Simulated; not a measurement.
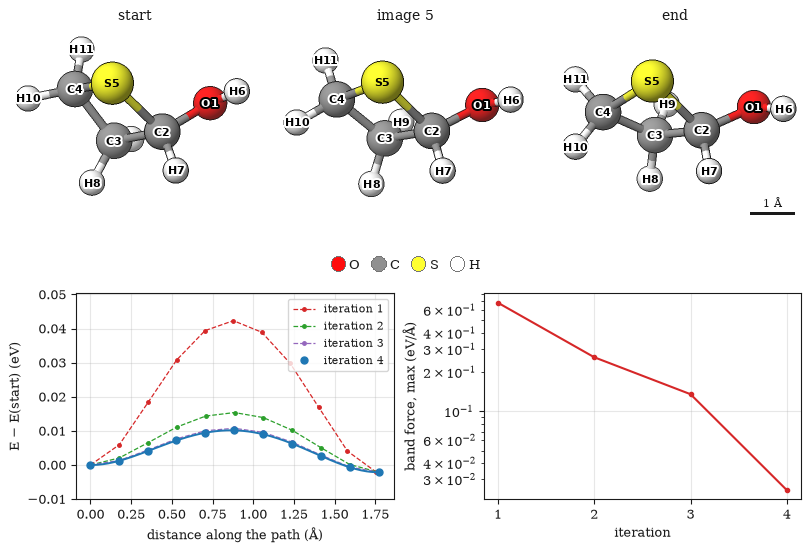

A nudged-elastic-band calculation for C3H6OS. Images are numbered from 0 (start) to 10 (end). The plot follows the band through its iterations. The picture is a ball-and-stick view, seen at a tilt.

Theory: RKS B3LYP-D4/6-31G*. Settings: 9 movable images; climbing image; force threshold 0.03 eV/Å; iteration limit 27; starting path by image-dependent pair potential.

Judge this run.

The run is converged, with reservations. The band converged in 4 iterations. The largest component of the band force went from 0.68 to 0.025 eV/Å. The climbing image converged on the top of the path. Its vibrational analysis gives one imaginary mode (67i cm⁻¹), as a transition state must have. So low a barrier is close to what the force threshold can resolve. The first iteration put the highest image at 0.042 eV. The energy climbs by 0.010 eV to image 5 and then falls by 0.012 eV, so the end point sits at −0.002 eV.

Wall times: B3LYP-D4/6-31G* path search (11 atoms), 2.7 min; B3LYP-D4/6-31G* vibrational analysis, 2.9 min. They ran on one thread of Intel Xeon Platinum 8375C (Ice Lake). This isn't a like-for-like benchmark. The hosts were shared, so the times are rough. The program was a development build.
